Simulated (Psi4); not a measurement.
# AlHSF2 (SMILES [F][Al]([F])[SH]): a chain of runs

We compute a geometry optimisation (singlet AlHSF2, PBE0-D3(BJ)/6-31G*), then a single-point energy (doublet [AlHSF2]+, UPBE0-D3(BJ)/6-31G*), then a geometry optimisation (doublet [AlHSF2]+, UPBE0-D3(BJ)/6-31G*), then a single-point energy (singlet AlHSF2, PBE0-D3(BJ)/6-31G*) of AlF2HS. 

The results are computed with Psi4 1.11.

## 1. The system as given

AlHSF2: 5 atoms, total charge 0, spin state singlet. As SMILES, `[F][Al]([F])[SH]`. All atoms were displaced at random from a relaxed shape. The run starts from this shape.

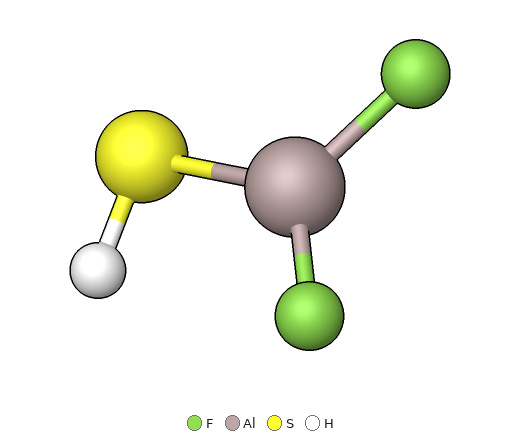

The structure, seen from a chosen angle (fluorine green, aluminium light grey, sulfur yellow, hydrogen white).

## 2. A structure relaxation at PBE0-D3(BJ)/6-31G(d) (density fitting, Cartesian functions) (run 1)

File job.py:

```python
import psi4

psi4.set_memory('1600 MB')
psi4.set_num_threads(1)
psi4.set_output_file('run.log', False)

molecule = psi4.geometry("""
F      0.939442     0.370631     1.381312
Al     0.317225    -0.445077     0.142421
F      0.791396    -2.129432     0.010325
S     -1.011519     0.442254    -1.227070
H     -1.005478     1.558079    -0.549417
units angstrom
symmetry c1
""")

psi4.set_options({
    'basis': '6-31G*',
})

result = psi4.optimize("pbe0-d3bj")
print(f'pbe0-d3bj energy: {result:.10f} Eh')
print(molecule.to_string(dtype='xyz', units='Angstrom'))
for k, v in sorted(psi4.core.scalar_variables().items()):
    print(f'{k:45s} {v:18.10f}')
```

Run with:

```console
python job.py
```

run.log:

```text
-----------------------------------------

    			 OPTKING 3.0: for geometry optimizations

    			        with contributions from

    			-----------------------------------------

		 -- Optimization Parameters --
	GEOM_MAXITER                   =              50
	ALG_GEOM_MAXITER               =              50
	PRINT                          =               1
	OPT_TYPE                       =             MIN
	STEP_TYPE                      =             RFO
	PROGRAM                        =            PSI4
	STEEPEST_DESCENT_TYPE          =         OVERLAP
	CONJUGATE_GRADIENT_TYPE        =        FLETCHER
	OPT_COORDINATES                =        INTERNAL
	RFO_FOLLOW_ROOT                =           False
	RFO_ROOT                       =               0
	ACCEPT_SYMMETRY_BREAKING       =           False
	DYNAMIC_LVL                    =               0
	DYNAMIC_LVL_MAX                =               0
	IRC_STEP_SIZE                  =             0.2
	IRC_DIRECTION                  =         FORWARD
	IRC_POINTS                     =              20
	IRC_MODE                       =          NORMAL
	IRC_CONVERGENCE                =            -0.7
	INTRAFRAG_STEP_LIMIT           =             0.5
	INTRAFRAG_STEP_LIMIT_MIN       =           0.001
	INTRAFRAG_STEP_LIMIT_MAX       =             1.0
	INTERFRAG_STEP_LIMIT           =             0.5
	INTERFRAG_STEP_LIMIT_MIN       =           0.001
	INTERFRAG_STEP_LIMIT_MAX       =             1.0
	ENSURE_BT_CONVERGENCE          =           False
	SIMPLE_STEP_SCALING            =           False
	CONSECUTIVE_BACKSTEPS          =               0
	RFO_NORMALIZATION_MAX          =             100
	RSRFO_ALPHA_MAX                =     100000000.0
	PRINT_TRAJECTORY_XYZ_FILE      =           False
	WRITE_TRAJECTORY               =           False
	FROZEN_DISTANCE                =
	FROZEN_BEND                    =
gradient() will perform analytic gradient computation.

   => Loading Basis Set <=

    Name: 6-31G*
    Role: ORBITAL
    Keyword: BASIS

   => PBE0-D3(BJ): Empirical Dispersion <=

        s6 =       1.000000
        s8 =       1.217700
        a1 =       0.414500
        a2 =       4.859300

         ---------------------------------------------------------
                                   SCF
                              RKS Reference
                        1 Threads,   1525 MiB Core
         ---------------------------------------------------------

  ==> Geometry <==

    Molecular point group: c1
    Full point group: C1

    Geometry (in Angstrom), charge = 0, multiplicity = 1:

       Center              X                  Y                   Z               Mass
    ------------   -----------------  -----------------  -----------------  -----------------
         F            0.856869331832     0.673956427239     1.478333618574    18.998403162730
         AL           0.234652331832    -0.141751572761     0.239442618574    26.981538530000
         F            0.708823331832    -1.826106572761     0.107346618574    18.998403162730
         S           -1.094091668168     0.745579427239    -1.130048381426    31.972071174400
         H           -1.088050668168     1.861404427239    -0.452395381426     1.007825032230

  Running in c1 symmetry.

  Rotational constants: A =      0.21438  B =      0.10283  C =      0.06950 [cm^-1]
  Rotational constants: A =   6427.05829  B =   3082.87242  C =   2083.62839 [MHz]
  Nuclear repulsion =  199.036925862105079

  Charge       = 0
  Multiplicity = 1
  Electrons    = 48
  Nalpha       = 24
  Nbeta        = 24

  ==> Algorithm <==

  SCF Algorithm Type is DF.
  DIIS enabled.
  MOM disabled.
  Fractional occupation disabled.
  Guess Type is SAD.
  Energy threshold   = 1.00e-08
  Density threshold  = 1.00e-08
  Integral threshold = 1.00e-12

  ==> Primary Basis <==

  Basis Set: 6-31G*
    Blend: 6-31G*
    Number of shells: 30
    Number of basis functions: 70
    Number of Cartesian functions: 70
    Spherical Harmonics?: false
    Max angular momentum: 2

  ==> DFT Potential <==

   => LibXC <=

    Version 7.1.2

   => Composite Functional: PBE0-D3BJ2B <=

    PBE0-d3bj2b Hyb-GGA Exchange-Correlation Functional

    Deriv               =              1
    GGA                 =           TRUE
    Meta                =          FALSE

    Exchange Hybrid     =           TRUE
    MP2 Hybrid          =          FALSE

   => Exchange Functionals <=

    0.7500   Perdew, Burke & Ernzerhof

   => Exact (HF) Exchange <=

    0.2500               HF

   => Correlation Functionals <=

    1.0000   Perdew, Burke & Ernzerhof

   => LibXC Density Thresholds  <==

    XC_HYB_GGA_XC_PBEH:  1.00E-15

   => Molecular Quadrature <=

    Radial Scheme          =       TREUTLER
    Pruning Scheme         =           NONE
    Nuclear Scheme         =       TREUTLER

    Blocking Scheme        =         OCTREE
    BS radius alpha        =              1
    Pruning alpha          =              1
    Radial Points          =             75
    Spherical Points       =            302
    Total Points           =         108877
    Total Blocks           =            879
    Max Points             =            256
 [-0.01781197  0.07297004  0.00885781]
 [ 0.01505271 -0.05070594 -0.00215959]
 [ 0.01104632  0.01392427  0.02371664]
[... 20 lines of this table left out ...]
	   0.000000   0.000000   0.022885

[... 36 lines left out ...]
	Measures of convergence in internal coordinates in au.
[... 55 lines left out ...]
INFO     [psi4.optking.displace:415] 	Successfully converged to displaced geometry.
[... 49 lines left out ...]
	   Step    Total Energy     Delta E     Max Force     RMS Force      Max Disp      RMS Disp
[... 54 lines left out ...]
	                                 ==> Convergence Check <==
[... 26 lines left out ...]
	Current energy:      -840.6201510015
[... 40 lines left out ...]
	  Convergence Criteria     1.00e-06 *    3.00e-04 *             o    1.20e-03 *             o
[... 56 lines left out ...]
	   Step    Total Energy     Delta E     Max Force     RMS Force      Max Disp      RMS Disp
[... 53 lines left out ...]
	Measures of convergence in internal coordinates in au.
[... 56 lines left out ...]
	                                 ==> Convergence Check <==
[... 26 lines left out ...]
	Current energy:      -840.6204653418
[... 40 lines left out ...]
	  Convergence Criteria     1.00e-06 *    3.00e-04 *             o    1.20e-03 *             o
[... 59 lines left out ...]
	                                 ==> Convergence Check <==
[... 89 lines left out ...]
    Weights Tolerance      =       1.00E-15
[... 66 lines left out ...]
   @DF-RKS iter   2:  -840.62044963065239   -1.91073e-05   3.77216e-05 DIIS
[... 3 lines left out ...]
   @DF-RKS iter   6:  -840.62045230841056   -2.20530e-09   1.59969e-07 DIIS
[... 3 lines left out ...]
  Energy and wave function converged.
[... 37 lines left out ...]
    One-Electron Energy =               -1563.9122364102427127
[... 3 lines left out ...]
    VV10 Nonlocal Energy =                  0.0000000000000000
[... 17 lines left out ...]
 Dipole Z            :          2.2598566           -2.2333677            0.0264889
[... 128 lines left out ...]
	   Step    Total Energy     Delta E     Max Force     RMS Force      Max Disp      RMS Disp
[... 93 lines left out ...]
   @DF-RKS iter   0:  -840.61995052015334   -8.40620e+02   1.04683e-04
[... 3 lines left out ...]
   @DF-RKS iter   4:  -840.62046268655956   -1.81760e-08   8.23867e-07 DIIS
[... 3 lines left out ...]
   @DF-RKS iter   8:  -840.62046268816653   -2.27374e-13   6.18465e-09 DIIS
[... 17 lines left out ...]
    Nuclear Repulsion Energy =            198.9688668560428368
[... 3 lines left out ...]
    Empirical Dispersion Energy =          -0.0027333031289275
[... 17 lines left out ...]
 Dipole Y            :         -2.5405919            3.0029686            0.4623767
[... 93 lines left out ...]
	Measures of convergence in internal coordinates in au.
[... 107 lines left out ...]
                           Total Energy        Delta E     RMS |[F,P]|
[... 4 lines left out ...]
   @DF-RKS iter   3:  -840.62046519820069   -2.77963e-08   1.92443e-06 DIIS
[... 3 lines left out ...]
   @DF-RKS iter   7:  -840.62046520659430   -2.16005e-12   6.47878e-09 DIIS
[... 17 lines left out ...]
    Nuclear Repulsion Energy =            198.9816312699970524
[... 3 lines left out ...]
    Empirical Dispersion Energy =          -0.0027339275137540
[... 17 lines left out ...]
 Dipole Y            :         -2.5418118            3.0017165            0.4599047
[... 93 lines left out ...]
	Measures of convergence in internal coordinates in au.
[... 96 lines left out ...]
                           Total Energy        Delta E     RMS |[F,P]|
[... 4 lines left out ...]
   @DF-RKS iter   3:  -840.62046534146521   -2.29215e-09   4.52500e-07 DIIS
[... 3 lines left out ...]
  Energy and wave function converged.
[... 19 lines left out ...]
      25A     -0.037883    26A     -0.005879    27A      0.017455
      28A      0.067698    29A      0.096584    30A      0.172040
      31A      0.177065    32A      0.260216    33A      0.264829
[... 11 lines of this table left out ...]
      67A      2.648864    68A      3.908321    69A      4.185857
      70A      4.237500

    Final Occupation by Irrep:
              A
    DOCC [    24 ]
    NA   [    24 ]
    NB   [    24 ]

  @DF-RKS Final Energy:  -840.62046534183889

   => Energetics <=

    Nuclear Repulsion Energy =            199.0032157781007243
    One-Electron Energy =               -1563.8532942179956535
    Two-Electron Energy =                 573.6452614391416773
    DFT Exchange-Correlation Energy =     -49.4129141268049636
    Empirical Dispersion Energy =          -0.0027342142806559
    VV10 Nonlocal Energy =                  0.0000000000000000
    Total Energy =                       -840.6204653418388943

Computation Completed

Properties will be evaluated at   0.000000,   0.000000,   0.000000 [a0]

Properties computed using the SCF density matrix

 Multipole Moments:

 ------------------------------------------------------------------------------------
     Multipole            Electronic (a.u.)      Nuclear  (a.u.)        Total (a.u.)
 ------------------------------------------------------------------------------------

 L = 1.  Multiply by 2.5417464519 to convert [e a0] to [Debye]
 Dipole X            :          2.6340300           -2.7788859           -0.1448559
 Dipole Y            :         -2.5416829            3.0010758            0.4593929
 Dipole Z            :          2.2641975           -2.2308121            0.0333854
 Magnitude           :                                                    0.4828454

 ------------------------------------------------------------------------------------

	total time  =          2 seconds =       0.03 minutes

         ------------------------------------------------------------
                                   SCF GRAD
         ------------------------------------------------------------

  ==> Geometry <==

    Molecular point group: c1
    Full point group: C1

    Geometry (in Angstrom), charge = 0, multiplicity = 1:

       Center              X                  Y                   Z               Mass
    ------------   -----------------  -----------------  -----------------  -----------------
         F            0.879087404908     0.680056386435     1.510087560228    18.998403162730
         AL           0.258200099890    -0.182362673170     0.254955392401    26.981538530000
         F            0.699240453662    -1.752572247653     0.069764687487    18.998403162730
         S           -1.121441803185     0.730651869950    -1.138000014256    31.972071174400
         H           -1.089006265202     1.921028522563    -0.505585011855     1.007825032230

  Nuclear repulsion =  199.003215778100724

   => Molecular Quadrature <=

    Radial Scheme          =       TREUTLER
    Pruning Scheme         =           NONE
    Nuclear Scheme         =       TREUTLER

    Blocking Scheme        =         OCTREE
    BS radius alpha        =              1
    Pruning alpha          =              1
    Radial Points          =             75
    Spherical Points       =            302
    Total Points           =         108831
    Total Blocks           =            882
    Max Points             =            256
    Max Functions          =             68
    Weights Tolerance      =       1.00E-15

  -Total Gradient:
     Atom            X                  Y                   Z
    ------   -----------------  -----------------  -----------------
       1        0.000014266231    -0.000237166034    -0.000098936788
       2       -0.000029032403    -0.000160450857    -0.000126591166
       3       -0.000114393847    -0.000179983564    -0.000233287674
       4       -0.000053195041    -0.000041658500    -0.000098134226
       5        0.000009754046    -0.000056670956    -0.000006266492

	total time  =          1 seconds =       0.02 minutes

    			-----------------------------------------

    			 OPTKING 3.0: for geometry optimizations

    			        with contributions from

    			-----------------------------------------

	                            ===> Fragment 1 <==

	 Z (Atomic Numbers)          Masses                          Geom
	       9.000000            18.998403          1.66123444  1.28512032  2.85365191
	      13.000000            26.981539          0.48792747 -0.34461551  0.48179587
	       9.000000            18.998403          1.32137295 -3.31188156  0.13183615
	      16.000000            31.972071         -2.11921787  1.38073193 -2.15050836
	       1.000000             1.007825         -2.05792359  3.63021779 -0.95541721

	 - Coordinate -           - BOHR/RAD -       - ANG/DEG -
	 R(1,2)           =         3.107795           1.644574
	 R(2,3)           =         3.101898           1.641454
	 R(2,4)           =         4.086937           2.162714
[... 6 lines of this table left out ...]
	 D(3,2,4,5)       =         3.140749         179.951660

	        --- Internal Coordinate Step in ANG or DEG, aJ/ANG or AJ/DEG ---
	-------------------------------------------------------------------------------
	           Coordinate      Previous         Force          Change          New
	           ----------      --------        ------          ------        ------
	               R(1,2)       1.64457       -0.00012       -0.00003       1.64454
	               R(2,3)       1.64145       -0.00011       -0.00002       1.64143
	               R(2,4)       2.16271       -0.00026       -0.00010       2.16261
[... 6 lines of this table left out ...]
	           D(3,2,4,5)     179.95166        0.00000        0.02602     179.97768
	-------------------------------------------------------------------------------

	                                 ==> Convergence Check <==

	Measures of convergence in internal coordinates in au.

	Criteria marked as inactive (o), active & met (*), and active & unmet ( ).

	----------------------------------------------------------------------------------------------
	   Step    Total Energy     Delta E     Max Force     RMS Force      Max Disp      RMS Disp
	----------------------------------------------------------------------------------------------
	  Convergence Criteria     1.00e-06 *    3.00e-04 *             o    1.20e-03 *             o
	----------------------------------------------------------------------------------------------
	     8    -840.62046534   -1.35e-07 *    3.10e-05 *    1.55e-05 o    4.54e-04 *    2.00e-04 o  ~
	----------------------------------------------------------------------------------------------

Next Geometry in Ang
	Fragment 1 (Ang)

	    F   0.8789205855   0.6801019668   1.5100157739
	   Al   0.2580866118  -0.1823796223   0.2549441970
	    F   0.6993538433  -1.7524990974   0.0697055506
	    S  -1.1215852239   0.7305833746  -1.1378609913
	    H  -1.0886959266   1.9209952365  -0.5055819161

    Final optimized geometry and variables:
    Molecular point group: c1
    Full point group: C1

    Geometry (in Angstrom), charge = 0, multiplicity = 1:

    F            0.879087404908     0.680056386435     1.510087560228
    AL           0.258200099890    -0.182362673170     0.254955392401
    F            0.699240453662    -1.752572247653     0.069764687487
    S           -1.121441803185     0.730651869950    -1.138000014256
    H           -1.089006265202     1.921028522563    -0.505585011855

[set-up sections that repeat, and orbital energies of the middle runs, are left out above]
```

The script printed:

```text
Optimizer: Optimization complete!
pbe0-d3bj energy: -840.6204653418 Eh
5
0 1 AlF2HS
F                     0.879087404908     0.680056386435     1.510087560228
Al                    0.258200099890    -0.182362673170     0.254955392401
F                     0.699240453662    -1.752572247653     0.069764687487
S                    -1.121441803185     0.730651869950    -1.138000014256
H                    -1.089006265202     1.921028522563    -0.505585011855

CURRENT ENERGY                                   -840.6204653418
CURRENT REFERENCE ENERGY                         -840.6204653418
DD SOLVATION ENERGY                                 0.0000000000
DFT FUNCTIONAL TOTAL ENERGY                      -840.6177311276
DFT TOTAL ENERGY                                 -840.6204653418
DFT VV10 ENERGY                                     0.0000000000
DFT XC ENERGY                                     -49.4129141268
DISPERSION CORRECTION ENERGY                       -0.0027342143
GRID ELECTRONS ALPHA                               24.0000168581
GRID ELECTRONS BETA                                24.0000168581
GRID ELECTRONS TOTAL                               48.0000337163
NUCLEAR REPULSION ENERGY                          199.0032157781
ONE-ELECTRON ENERGY                             -1563.8532942180
OPTIMIZATION ITERATIONS                             8.0000000000
PBE0-D3(BJ) DISPERSION CORRECTION ENERGY           -0.0027342143
PCM POLARIZATION ENERGY                             0.0000000000
PE ENERGY                                           0.0000000000
SCF ITERATION ENERGY                             -840.6204653418
SCF ITERATIONS                                      6.0000000000
SCF TOTAL ENERGY                                 -840.6204653418
TWO-ELECTRON ENERGY                               573.6452614391
XC GRID RADIAL POINTS                              75.0000000000
XC GRID SPHERICAL POINTS                          302.0000000000
XC GRID TOTAL POINTS                           108831.0000000000
```

It took 38 s on 1 thread of Intel Xeon Platinum 8259CL at 2.50GHz (Skylake/Cascade Lake), shared host; peak memory 0.45 GiB.

Steps, from the record of the run:

| step | energy from the first frame kept (eV) | largest force (eV/Å) |
| --- | --- | --- |
| 0 | 0.0000 | 3.8892 |
| 1 | -0.2355 | 1.1187 |
| 2 | -0.2467 | 0.3369 |
| 3 | -0.2440 | 0.2709 |
| 4 | -0.2522 | 0.0676 |
| 5 | -0.2524 | 0.0346 |
| 6 | -0.2525 | 0.0176 |
| 7 | -0.2525 | 0.0163 |

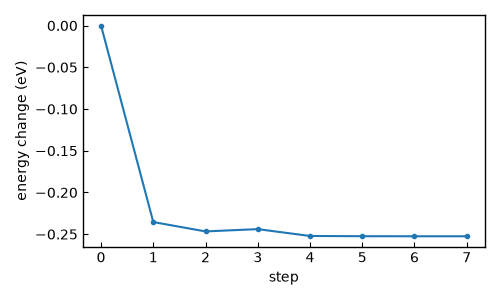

Energy along the run.

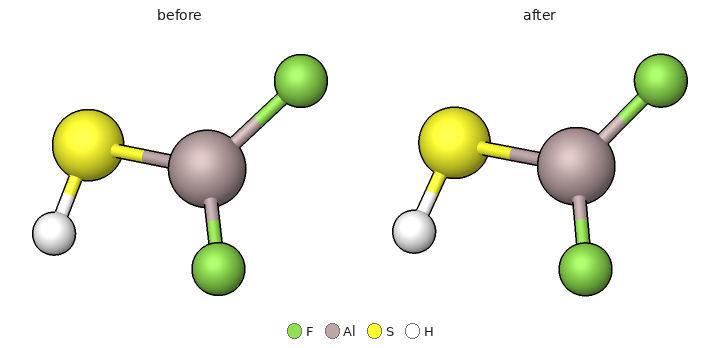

Before and after, at one scale.

After the run. Bond lengths: F1–Al2 1.645 Å, Al2–F3 1.641 Å, Al2–S4 2.163 Å, S4–H5 1.348 Å. Angles: F1–Al2–F3 119.1°, F1–Al2–S4 120.7°, F3–Al2–S4 120.2°, Al2–S4–H5 93.2°.

## 3. The doublet cation: the energy at UPBE0-D3(BJ)/6-31G(d) (density fitting, Cartesian functions) (run 2)

File alf2hs.dat:

```
memory 1600 MB

molecule geom {
  1 2
  F
  Al 1 R2
  F 2 R3 1 A3
  S 2 R4 3 A4 1 D4
  H 4 R5 2 A5 3 D5

  R2 = 1.644574
  R3 = 1.641454
  A3 = 119.09814
  R4 = 2.162714
  A4 = 120.17049
  D4 = -179.99431
  R5 = 1.348332
  A5 = 93.16807
  D5 = 179.95164
}

set {
  reference uks
}

result = energy("pbe0-d3bj/6-31G*")
```

Run with:

```console
psi4 -i alf2hs.dat -o alf2hs.out -n 1
```

alf2hs.out, shortened:

```text
[...]
  Running in c1 symmetry.
[...]
  Nuclear repulsion =  199.003213667330556
[...]
  Multiplicity = 2
[...]
  Nalpha       = 24
  Nbeta        = 23
[...]
    Number of basis functions: 70
[...]
   @DF-UKS iter   1:  -840.09039725434718   -1.95256e-01   8.57064e-03 DIIS/ADIIS
[...]
   @DF-UKS iter  10:  -840.22405969445788   -7.33428e-09   4.42076e-07 DIIS
[...]
   @S^2 Observed:                7.538639989E-01
[...]
  @DF-UKS Final Energy:  -840.22405969445788
   => Energetics <=
    Nuclear Repulsion Energy =            199.0032136673305558
    One-Electron Energy =               -1551.7366052367995053
    Two-Electron Energy =                 561.6832950698069453
    DFT Exchange-Correlation Energy =     -49.1712289804870224
    Empirical Dispersion Energy =          -0.0027342143087802
    VV10 Nonlocal Energy =                  0.0000000000000000
    Total Energy =                       -840.2240596944578783
[...]
```

Wall time 9.6 s (1 thread of Intel Xeon Platinum 8259CL at 2.50GHz (Skylake/Cascade Lake), shared host); peak memory 0.41 GiB.

[end of part 1 of 2]
